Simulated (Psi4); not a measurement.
# SVWN5/6-31G(d) (spherical functions) run of C2H8N2 (1,1-dimethylhydrazine)

Aim: the energy change on altering one bond length of C2H8N2 (1,1-dimethylhydrazine) at SVWN5/6-31G* (spherical functions), from 2 runs. 

The calculation is run with Psi4 1.11.

1 further run of the same task is left out (set aside as unsound or not needed).

**1. Starting point**

The species is C2H8N2 (12 atoms), meant as a singlet with charge 0. SMILES: `CN(C)N`. The coordinates come from a PBE0-D4/def2-TZVP relaxation. This is a higher conformer, about 14 kJ/mol above the lowest found by a separate search.

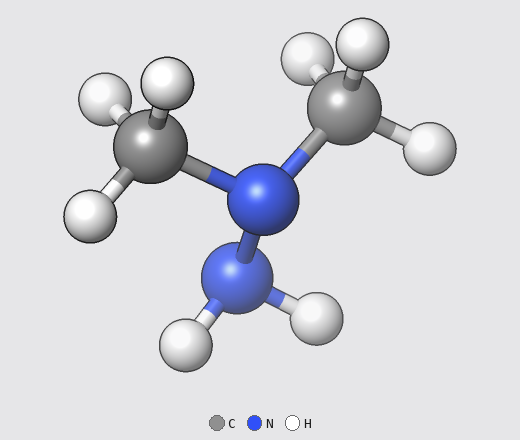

The structure, seen from a chosen angle (carbon grey, nitrogen blue, hydrogen white).

**2. Energy and forces at SVWN5/6-31G(d) (spherical functions)**

job.inp

```
memory 2200 mb

molecule {
  0 1
  C     -0.549700     1.026070    -0.590450
  N      0.254390    -0.153100    -0.366640
  C      0.946400    -0.058140     0.898070
  N     -0.661470    -1.274130    -0.262710
  H     -1.058670     0.950230    -1.555230
  H     -1.310520     1.170400     0.194300
  H      0.103620     1.899360    -0.624140
  H      1.610560     0.807290     0.874430
  H      1.561150    -0.949160     1.052020
  H      0.253000     0.037910     1.749780
  H     -1.081640    -1.360410    -1.185440
  H     -0.067120    -2.096310    -0.183980
  symmetry c1
}

set globals {
  basis 6-31G*
  reference rks
  puream true
  e_convergence 1e-09
  d_convergence 1e-08
  scf_type pk
  dft_radial_points 99
  dft_spherical_points 590
}

gradient("scf", dft_functional={"name": "SVWN5", "x_functionals": {"LDA_X": {}}, "c_functionals": {"LDA_C_VWN": {}}})
```

On the command line:

```console
$ psi4 -n 1 job.inp job.out
```

job.out:

```text
[...]
  Running in c1 symmetry.
[...]
  Nuclear repulsion =  139.605878147115021
[...]
  Multiplicity = 1
[...]
  Nalpha       = 17
  Nbeta        = 17
[...]
    Number of basis functions: 72
[...]
   @RKS iter   1:  -188.29637539580048    1.07329e-01   1.37132e-02 DIIS/ADIIS
[...]
   @RKS iter  12:  -188.79709640226267   -3.97904e-13   5.78192e-09 DIIS
[...]
    Orbital Energies [Eh]
    ---------------------
    Doubly Occupied:
       1A    -13.873015     2A    -13.856188     3A     -9.777904
       4A     -9.777831     5A     -0.881585     6A     -0.719882
       7A     -0.633173     8A     -0.537657     9A     -0.446194
      10A     -0.434745    11A     -0.399955    12A     -0.359075
      13A     -0.332040    14A     -0.329898    15A     -0.314878
      16A     -0.257183    17A     -0.139848
[...]
  @RKS Final Energy:  -188.79709640226267
   => Energetics <=
    Nuclear Repulsion Energy =            139.6058781471150212
    One-Electron Energy =                -532.8997966573222129
    Two-Electron Energy =                 230.4644719230998078
    DFT Exchange-Correlation Energy =     -25.9676498151553048
    Empirical Dispersion Energy =           0.0000000000000000
    VV10 Nonlocal Energy =                  0.0000000000000000
    Total Energy =                       -188.7970964022626674
[...]
 Multipole Moments:
 ------------------------------------------------------------------------------------
     Multipole            Electronic (a.u.)      Nuclear  (a.u.)        Total (a.u.)
 ------------------------------------------------------------------------------------
 L = 1.  Multiply by 2.5417464519 to convert [e a0] to [Debye]
 Dipole X            :          0.0255528            0.1268754            0.1524283
 Dipole Y            :         -1.5059920            1.4212493           -0.0847427
 Dipole Z            :         -1.1205858            0.9019218           -0.2186640
 Magnitude           :                                                    0.2796957
[...]
  -Total Gradient:
     Atom            X                  Y                   Z
    ------   -----------------  -----------------  -----------------
       1       -0.006833161451     0.011112236688    -0.003953505508
       2       -0.002444123723    -0.001011065946     0.001747656629
       3        0.008147154158     0.000288908236     0.010967951606
       4        0.003741410693    -0.013071447093    -0.013398426331
       5        0.004196125179     0.000730668882     0.008052866150
       6        0.006894706468    -0.000956749584    -0.006825318557
       7       -0.005589358989    -0.006717096245     0.000355789050
       8       -0.005308870180    -0.006911583465     0.000653777440
       9       -0.005097713041     0.007458239386    -0.001199282799
      10        0.006270889631    -0.000498833107    -0.007447952300
      11        0.004477741398     0.000095753025     0.011916654301
      12       -0.008453731134     0.009482565944    -0.000869993554
[...]
```

It took 20 s on 1 thread of Intel Xeon Platinum 8259CL at 2.50GHz (Skylake/Cascade Lake), shared host; peak memory 0.63 GiB.

**3. The distorted shape at the same level**

calc.py

```python
import psi4

psi4.set_memory('2200 MB')
psi4.set_num_threads(1)
psi4.core.set_output_file('psi4.out', False)

geom = psi4.geometry("""
0 1
C      0.061083     1.117081     0.567322
N      0.865173    -0.062089     0.791132
C      1.557183     0.032871     2.055842
N     -0.050687    -1.183119     0.895062
H     -1.058670     0.950230    -1.555230
H     -0.699737     1.261411     1.352072
H      0.714403     1.990371     0.533632
H      2.221343     0.898301     2.032202
H      2.171933    -0.858149     2.209792
H      0.863783     0.128921     2.907552
H     -0.470857    -1.269399    -0.027668
H      0.543663    -2.005299     0.973792
units angstrom
symmetry c1
no_reorient
no_com
""")

options = {'basis': '6-31G*', 'puream': True, 'e_convergence': 1e-09, 'd_convergence': 1e-08, 'scf_type': 'pk', 'dft_radial_points': 99, 'dft_spherical_points': 590}
psi4.set_options(options)

result = psi4.gradient('scf', dft_functional={"name": "SVWN5", "x_functionals": {"LDA_X": {}}, "c_functionals": {"LDA_C_VWN": {}}}, molecule=geom)
print('gradient / Eh bohr^-1')
print(result.np.round(6))
for k, v in sorted(psi4.core.scalar_variables().items()):
    print(f'{k:45s} {v:18.10f}')
```

On the command line:

```console
$ python calc.py
```

psi4.out, shortened:

```text
[...]
  Running in c1 symmetry.
[...]
  Nuclear repulsion =  136.414986634681895
[...]
  Multiplicity = 1
[...]
  Nalpha       = 17
  Nbeta        = 17
[...]
    Number of basis functions: 72
[...]
   @RKS iter   1:  -187.83967462313257    3.34391e-01   1.53262e-02 DIIS/ADIIS
[...]
   @RKS iter  15:  -188.64093979985520   -1.25624e-11   8.70722e-09 DIIS
[...]
    Orbital Energies [Eh]
    ---------------------
    Doubly Occupied:
       1A    -13.912889     2A    -13.875504     3A     -9.826323
       4A     -9.805831     5A     -0.905911     6A     -0.740184
       7A     -0.640095     8A     -0.546281     9A     -0.462739
      10A     -0.451461    11A     -0.403588    12A     -0.378621
      13A     -0.352148    14A     -0.343826    15A     -0.283363
      16A     -0.213697    17A     -0.167803
[...]
  @RKS Final Energy:  -188.64093979985520
   => Energetics <=
    Nuclear Repulsion Energy =            136.4149866346818953
    One-Electron Energy =                -525.8699673310924254
    Two-Electron Energy =                 226.5733123912266080
    DFT Exchange-Correlation Energy =     -25.7592714946712817
    Empirical Dispersion Energy =           0.0000000000000000
    VV10 Nonlocal Energy =                  0.0000000000000000
    Total Energy =                       -188.6409397998552038
[...]
 Multipole Moments:
[...]
  -Total Gradient:
     Atom            X                  Y                   Z
    ------   -----------------  -----------------  -----------------
       1       -0.019299384501     0.028703521103     0.002868988282
       2        0.041829939831    -0.013018431919     0.010072968167
       3       -0.002281699010    -0.003813996762     0.006731379192
       4       -0.006922146370    -0.016160811752    -0.008036288166
       5       -0.019872444058    -0.001387940050    -0.037984025437
       6        0.016999949625     0.005692967141     0.011836481090
       7       -0.003265287211    -0.005655638615     0.010346487923
       8       -0.005806243801    -0.006775620063     0.000084728959
       9       -0.005487658445     0.007596942076    -0.000662781817
      10        0.005254981208    -0.000073683980    -0.004257059178
      11        0.007477005676    -0.005064461876     0.012728479201
      12       -0.008628070823     0.009957090442    -0.003729336229
[...]
```

Standard output:

```text
gradient / Eh bohr^-1
[[-1.9299e-02  2.8704e-02  2.8690e-03]
 [ 4.1830e-02 -1.3018e-02  1.0073e-02]
 [-2.2820e-03 -3.8140e-03  6.7310e-03]
 [-6.9220e-03 -1.6161e-02 -8.0360e-03]
 [-1.9872e-02 -1.3880e-03 -3.7984e-02]
 [ 1.7000e-02  5.6930e-03  1.1836e-02]
 [-3.2650e-03 -5.6560e-03  1.0346e-02]
 [-5.8060e-03 -6.7760e-03  8.5000e-05]
 [-5.4880e-03  7.5970e-03 -6.6300e-04]
 [ 5.2550e-03 -7.4000e-05 -4.2570e-03]
 [ 7.4770e-03 -5.0640e-03  1.2728e-02]
 [-8.6280e-03  9.9570e-03 -3.7290e-03]]
CURRENT ENERGY                                   -188.6409397999
CURRENT REFERENCE ENERGY                         -188.6409397999
DD SOLVATION ENERGY                                 0.0000000000
DFT FUNCTIONAL TOTAL ENERGY                      -188.6409397999
DFT TOTAL ENERGY                                 -188.6409397999
DFT VV10 ENERGY                                     0.0000000000
DFT XC ENERGY                                     -25.7592714947
GRID ELECTRONS ALPHA                               16.9999993723
GRID ELECTRONS BETA                                16.9999993723
GRID ELECTRONS TOTAL                               33.9999987447
NUCLEAR REPULSION ENERGY                          136.4149866347
ONE-ELECTRON ENERGY                              -525.8699673311
PCM POLARIZATION ENERGY                             0.0000000000
PE ENERGY                                           0.0000000000
SCF ITERATION ENERGY                             -188.6409397999
SCF ITERATIONS                                     15.0000000000
SCF TOTAL ENERGY                                 -188.6409397999
TWO-ELECTRON ENERGY                               226.5733123912
XC GRID RADIAL POINTS                              99.0000000000
XC GRID SPHERICAL POINTS                          590.0000000000
XC GRID TOTAL POINTS                           656982.0000000000
```

Run time: 22 s. Hardware: 1 thread of Intel Xeon Platinum 8259CL at 2.50GHz (Skylake/Cascade Lake), shared host; peak memory 0.62 GiB.

**4. What came out**

At SVWN5/6-31G* (spherical functions):

| quantity | value |
| --- | --- |
| first shape: total energy | -188.79710 Eh |
| first shape: dipole moment | 0.71 D |
| first shape: HOMO energy | -3.81 eV |
| first shape: LUMO energy | 1.26 eV |
| first shape: HOMO–LUMO gap | 5.06 eV |
| first shape: largest force on an atom | 0.982 eV/Å |
| distorted shape: total energy | -188.64094 Eh |
| distorted shape: dipole moment | 2.56 D |
| distorted shape: HOMO energy | -4.57 eV |
| distorted shape: LUMO energy | -3.08 eV |
| distorted shape: HOMO–LUMO gap | 1.49 eV |
| distorted shape: largest force on an atom | 2.312 eV/Å |
| energy change with the C1–H5 bond stretched from 1.093 to 2.406 Å | 4.249 eV |

**Reading.** One bond (distorted shape) is far stretched, which a spin-restricted single reference describes badly; a broken-symmetry solution may lie lower. With the C1–H5 bond stretched from 1.093 to 2.406 Å the energy rises by 4.25 eV (410 kJ/mol). The first shape isn't relaxed at this level, so the change isn't measured from a minimum. A restricted reference can't describe the breaking bond well at this length. The largest force (first shape) is 0.98 eV/Å: the shape isn't a stationary point for this species at this level.
